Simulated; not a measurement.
## Run report: Mn, single-point calculation

The run: single-point calculation of Mn (Fd-3m, 2 atoms in the cell). Method and program: DFT, LDA, plane waves, PAW.

The run did not end well. Figures and captions count atoms from 1; the log counts them from 0 in places.

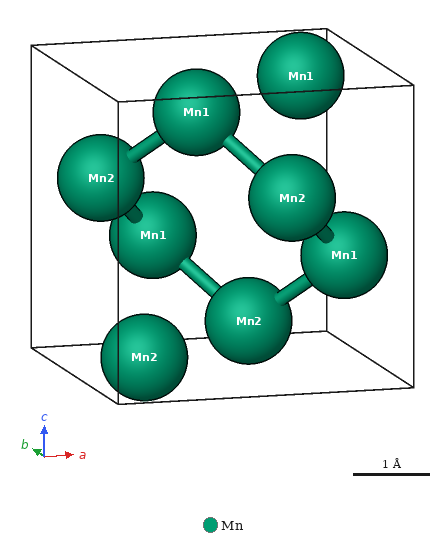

Fig. 1: The structure as given in the input (ball-and-stick view of the cell 4 times as large as that of the calculation, set on its symmetry axes, seen slightly off an axis; atoms are numbered from 1 in the order of the input). An atom can appear more than once, as a periodic image. Near neighbours in the periodic cell (some may lie outside the picture): Mn has 4 Mn at 1.76 Å.

## Outcome

| quantity | value |
| --- | --- |
| outcome | stopped at the time limit |
| space group (tolerance 0.01 Å) | Fd-3m (227) |
| hardware | 1 thread of Arm Neoverse V1, 112 GiB of memory available, shared host |
| wall time | 2.1 min |
| peak memory | 1 GiB |

## What went wrong

Settings chosen away from the usual ones: basis.ecutwfc = "350 eV", crystal.symmetry = {"detect": false}. The run was cut off by its time limit, so the output is incomplete. Warnings of the run: the cutoff is below the recommended one; cancelled by the caller after 9 completed SCF iterations.

## Input
```yaml
crystal:
  lattice:
    - [0.0, 2.0365988722, 2.0365988722]
    - [2.0365988722, 0.0, 2.0365988722]
    - [2.0365988722, 2.0365988722, 0.0]
  atoms:
    - { symbol: Mn, position: [-0.125, -0.125, -0.125], spin: 3.0 }
    - { symbol: Mn, position: [0.125, 0.125, 0.125], spin: 3.0 }
  symmetry: { detect: false }
magnetization:
  spin_polarized: true
kpoints:
  mp_grid: { grid: [14, 14, 14] }
scf:
  occupations: { method: fermi_dirac, width: 0.08 }
hamiltonian:
  xc: lda
  pseudopotentials: { kind: paw }
output:
  forces: true
  stress: true
  eigenvalues: true
  populations: true
basis:
  ecutwfc: "350 eV"
```

Launched with:
```bash
dft run input.yaml --threads 1 --pin off --max-ram 3072MiB --backend cpu --events-out ev --progress --plain --runs-dir out
```

## What the program printed
```
Warning: basis.ecutwfc = 350 eV is below the records' recommended 420 eV, and the density's cutoff is lower with it unless basis.ecutrho_ratio is high enough to keep the records' density cutoff: compare with a run at a higher cutoff
Engine: dft, aarch64-unknown-linux-gnu
Pseudopotentials: kind: paw
Pseudopotential: Mn, paw, valence charge 15, recommended cutoff 420 eV (normal), Mn.paw
Functional definition: SPW92
  exchange = slater_x
  correlation = pw_c
Crystal: 2 atoms, lattice volume = 16.895 Å³
Basis set: ecut = 350 eV, 259 PW (Γ)
Bands: 22, of which v1, the nominal top of the filled ones, is band 15 counted from 1 (14 counted from 0)
Symmetry: 1 space group operations
k-points: 1376 of 2744 (time reversal used)
Non-local potential: Mn, projectors of the file, l = 0: 3, l = 1: 2, l = 2: 3, l = 3: 1
PAW form: soft (Blöchl's): semilocal exchange-correlation on the pseudo side does not see the compensation charge
PAW frozen core: Mn, regenerated for the run's functional, and the local potential with it (the file was generated under x = pbe(κ = 0.804, μ = 0.2195149727645171), c = pbe(β = 0.06672455060314922))
PAW one-centre angular grid: Mn, 590 points (default); XC on 64 Gauss nodes
Initial density: superposition of atomic densities (chi_scale 0.1, normalization cell)
Starting moments: Σ|m| = 6 μB on 2 of 2 sites
Initial wavefunctions: pseudopotential atomic-orbital guess
Functional: x = slater, c = lda
iter 1 solved again at ethr=3.09e-3 eV; its pass at ethr=3.10e-3 eV (dr2=9.27e-1 eV) is discarded
SCF iter   1: F=—  HF=-7654.890831 eV  |F-HF|=—  |Δ(HF+E_count)|=         —  Δρ=3.56e-1 (↑3.56e-1 ↓2.78e-1)  dr2=9.28e-1  dr2_m=1.53e1  M=0.876 μB ∫|m|=0.876 μB  β_m=0.30  ethr=3.09e-3  ⟨swp⟩=1.0  Hψ=305417  notcnv=0
Mixer restart at iter 1: flushing history
preconditioner: auto → none  [metal: Δε(μ)=0.004 eV  Ē_g=9.085 eV  σ=0.080 eV  W_gap=0.01  n_scr=8 (ndim 8)  ℏωp=33.8 eV  f_vac=0.000  D(μ)=2.25/eV (n_scr^D=26)  sad-step TF]
SCF iter   2: F=—  HF=-7660.784079 eV  |F-HF|=—  |Δ(HF+E_count)|=    5.89e0  Δρ=2.36e-1 (↑2.36e-1 ↓2.36e-1)  dr2=2.13e-1  dr2_m=8.51e0  M=0.636 μB ∫|m|=0.636 μB  β_m=0.65  ethr=3.09e-3  ⟨swp⟩=2.4  Hψ=86578  notcnv=0
SCF iter   3: F=—  HF=-7675.270498 eV  |F-HF|=—  |Δ(HF+E_count)|=    1.45e1  Δρ=1.08e-1 (↑1.08e-1 ↓6.67e-2)  dr2=3.25e0  dr2_m=8.25e-2  M=0.101 μB ∫|m|=0.101 μB  β_m=0.52  ethr=7.12e-4  ⟨swp⟩=4.1  Hψ=174209  notcnv=0  defer=1185
SCF iter   4: F=—  HF=-7674.082675 eV  |F-HF|=—  |Δ(HF+E_count)|=    1.19e0  Δρ=8.51e-3 (↑8.51e-3 ↓7.91e-3)  dr2=2.78e-2  dr2_m=4.28e-4  M=0.026 μB ∫|m|=0.026 μB  β_m=0.69  ethr=7.12e-4  ⟨swp⟩=3.1  Hψ=154294  notcnv=0  defer=3194
SCF iter   5: F=—  HF=-7674.083513 eV  |F-HF|=—  |Δ(HF+E_count)|=   8.38e-4  Δρ=5.27e-3 (↑2.37e-3 ↓5.27e-3)  dr2=6.49e-3  dr2_m=4.59e-4  M=0.014 μB ∫|m|=0.014 μB  β_m=0.78  ethr=9.27e-5  ⟨swp⟩=1.9  Hψ=78912  notcnv=0  defer=3128
SCF iter   6: F=—  HF=-7674.082437 eV  |F-HF|=—  |Δ(HF+E_count)|=   1.08e-3  Δρ=4.42e-4 (↑4.02e-4 ↓4.42e-4)  dr2=4.05e-5  dr2_m=1.40e-5  M=0.002 μB ∫|m|=0.002 μB  β_m=0.82  ethr=2.16e-5  ⟨swp⟩=2.0  Hψ=94428  notcnv=0  defer=3128
SCF iter   7: F=—  HF=-7674.082491 eV  |F-HF|=—  |Δ(HF+E_count)|=   5.41e-5  Δρ=8.07e-4 (↑8.07e-4 ↓7.94e-4)  dr2=3.35e-4  dr2_m=7.05e-7  M=0.001 μB ∫|m|=0.001 μB  β_m=0.82  ethr=1.35e-7  ⟨swp⟩=2.4  Hψ=105637  notcnv=0  defer=3128
SCF iter   8: F=—  HF=-7674.082445 eV  |F-HF|=—  |Δ(HF+E_count)|=   4.57e-5  Δρ=1.01e-4 (↑1.01e-4 ↓7.01e-5)  dr2=3.89e-6  dr2_m=6.06e-8  M=0.000 μB ∫|m|=0.000 μB  β_m=0.91  ethr=1.35e-7  ⟨swp⟩=2.3  Hψ=106429  notcnv=0  defer=3128
SCF iter   9: F=—  HF=-7674.082448 eV  |F-HF|=—  |Δ(HF+E_count)|=   3.00e-6  Δρ=1.39e-5 (↑1.39e-5 ↓5.28e-6)  dr2=3.63e-8  dr2_m=5.96e-9  M=0.000 μB ∫|m|=0.000 μB  β_m=0.92  ethr=1.30e-8  ⟨swp⟩=2.0  Hψ=80095  notcnv=0  defer=3128
```

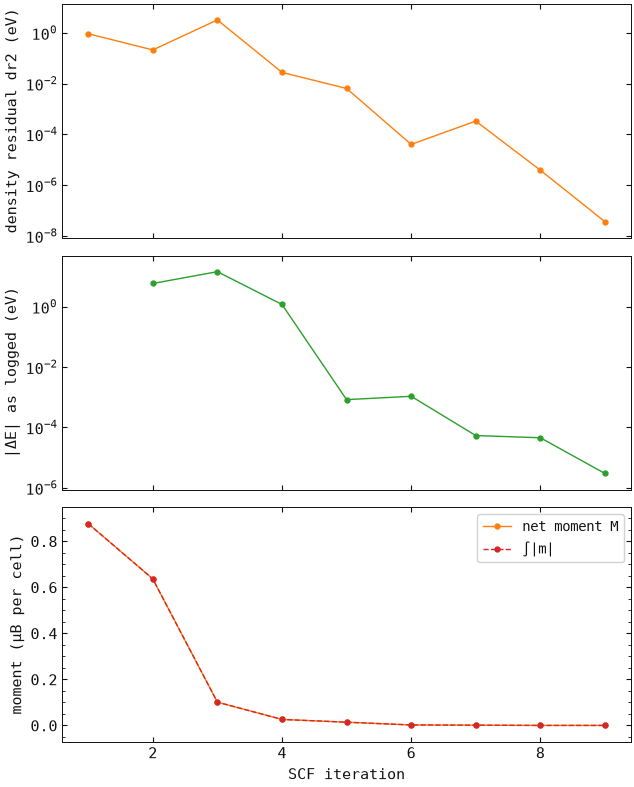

Fig. 2: Convergence of the self-consistent field: density residual dr2, size of the energy change and magnetic moment against the SCF iteration. The run ended after 9 iterations. The net moment goes from 0.9 to 0.0 μB per cell, and ∫|m| falls to zero.

```
Error: SIGTERM received: cancelled by the caller after 9 completed SCF iterations
```
